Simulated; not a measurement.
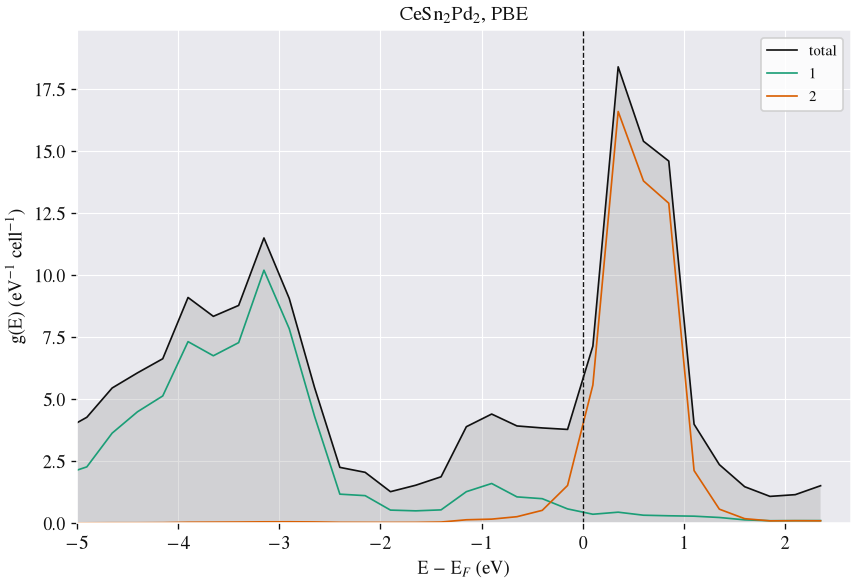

Density of states. Energies are counted from the Fermi level. The partial curves are projected on Löwdin-orthogonalised atomic shells.

System: CeSn₂Pd₂, space group P1 (No. 1), 5 atoms in the cell, a cell with substituted atoms.

Method: DFT with PBE, PAW plane waves, 4×5×4 k mesh, 420 eV cutoff, Fermi-Dirac smearing of 0.1 eV.

**The numbered curves are projections. Which is which? The candidates: Ce 4f, Pd 4d.**

1 is Pd 4d; 2 is Ce 4f.

**Metal or insulator, and how many states lie at the Fermi level?**

It is a metal. The density of states at the Fermi level isn't well fixed here: it changes fast, and within 0.3 eV it runs from 3.8 to 16 per eV and cell.

The run is magnetic, with a net spin moment of 0.7 μB a cell, so time reversal doesn't pair the spinor levels. The run may have settled in a state above the lowest, so this need not be the ground state. The structure was built from a prototype or by substitution, so it need not be a known phase. The cell is at 25 GPa in this functional.

Timing: the run behind this (5 atoms in its input) needed 3.6 min of wall time on 2 threads (processor not recorded). The program was a development build.
